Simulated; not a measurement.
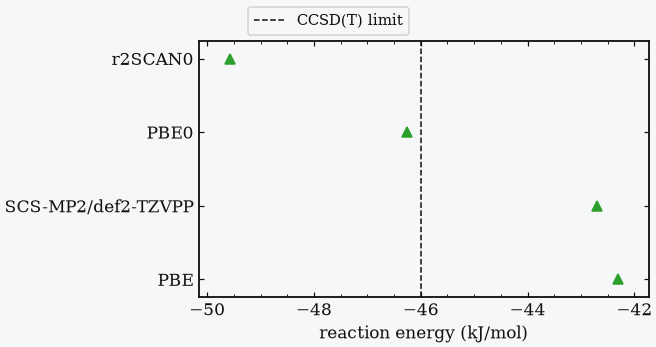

Electronic reaction energy of CH₆Se₂Si (C[Se][Se][SiH3]) + SiH₂ClF (F[SiH2]Cl) → CH₄ClFSeSi (C[Se][SiH](F)Cl) + SiH₄Se ([SiH3][SeH]) (SMILES in brackets) at several levels (functionals in def2-TZVPP unless a basis is named), isolated molecules at PBE0-D4 triple-zeta geometries, minima by their frequencies, no zero-point or thermal terms. The line is frozen-core CCSD(T) at the basis limit (MP2 extrapolated from triple and quadruple zeta, plus CCSD(T) less MP2 in a smaller set). The distance of SCS-MP2/def2-TZVPP to the limit includes basis error.

**What do zero-point energy and temperature add?**

Zero-point change −2.1 kJ/mol; at 298.15 K and 1 bar the CCSD(T) limit plus thermal terms gives an enthalpy of reaction of −47.1 and a free energy of −49.1 kJ/mol (harmonic PBE0-D4 modes, ideal gas).

**Give the values.**

| level | kJ/mol | less CCSD(T) limit |
| --- | --- | --- |
| r2SCAN0 | −49.6 | −3.6 |
| PBE0 | −46.3 | −0.3 |
| SCS-MP2/def2-TZVPP | −42.7 | 3.3 |
| PBE | −42.3 | 3.7 |
| CCSD(T) limit | −46.0 | 0.0 |

Caveats: no scalar relativity up to krypton; outer-core shells are correlated without core-valence functions, which makes the correlated values less sure; one conformer of each flexible molecule.
